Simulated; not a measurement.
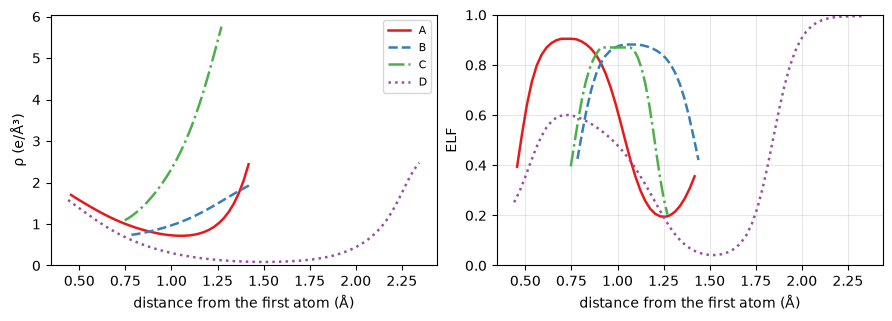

Cl$_{3}$HOSi···C$_{3}$H$_{10}$Sn. Electron density and electron localisation function along straight lines between neighbouring atoms. The curves leave out the atomic cores.

The product side of a reaction path; geometry: PBE0-D4/def2-TZVP; core potentials replace the inner electrons of Sn.

These are results of an electronic-structure code, RKS PBE0-D4/def2-TZVPP, not measurements.

```
atom    x (Å)    y (Å)    z (Å)
  Si  -2.3113   2.2570  -1.0219
   H   0.3016  -0.7183  -1.8536
  Cl  -0.6790   2.7198  -2.1342
  Cl  -3.5583   3.8461  -1.0147
  Cl  -3.2267   0.6505  -1.8681
  Sn   0.8136  -0.8309  -0.2208
   O  -1.9070   1.9379   0.5079
   C   1.7840   0.9776   0.3896
   C  -0.9224  -1.1584   1.0233
   C   2.1376  -2.4983   0.0141
   H  -1.7342   1.0246   0.7587
   H   2.5993   1.2178  -0.2936
   H   1.0757   1.8062   0.3935
   H   2.1920   0.8551   1.3940
   H  -0.9094  -0.5039   1.8993
   H  -1.8520  -1.0238   0.4651
   H  -0.9156  -2.1858   1.3902
   H   2.4415  -2.5877   1.0581
   H   1.6413  -3.4212  -0.2878
   H   3.0292  -2.3643  -0.5993
```

### Which curve belongs to which contact (C–H, C–Sn, Si–Cl and Si–O)? The first atom named is at distance zero.

Curve A: C–Sn (2.14 Å): ρ at the midpoint is about 0.72 e/Å³; the ELF peaks at about 0.90 in the valence shell of C, 0.7 Å from its nucleus, and drops to about 0.20 between the two atoms. Curve B: Si–Cl (2.02 Å): the density is about 0.98 e/Å³ at the midpoint; the ELF peaks at about 0.90 between the atoms: a polar covalent bond. Curve C: Si–O (1.61 Å): ρ at the midpoint is about 1.3 e/Å³; the ELF peaks at about 0.85 between the atoms; a polar covalent bond. Curve D: C9···H11 (2.34 Å): the density falls to about 0.09 e/Å³ on the way; the ELF dips to about 0.05 between them.

The PBE0-D4/def2-TZVPP run behind this (20 atoms in its input) took 2.7 s (wall time) on one NVIDIA H100 GPU, with 11 threads of AMD EPYC 7R13. The command was `dft run in.yaml --threads 11 --pin off --events-out ev --progress --plain --max-ram 174080MiB --backend cuda --devices 0, --max-vram 75GiB`. The host was shared, so the time is rough. The program was a development build.
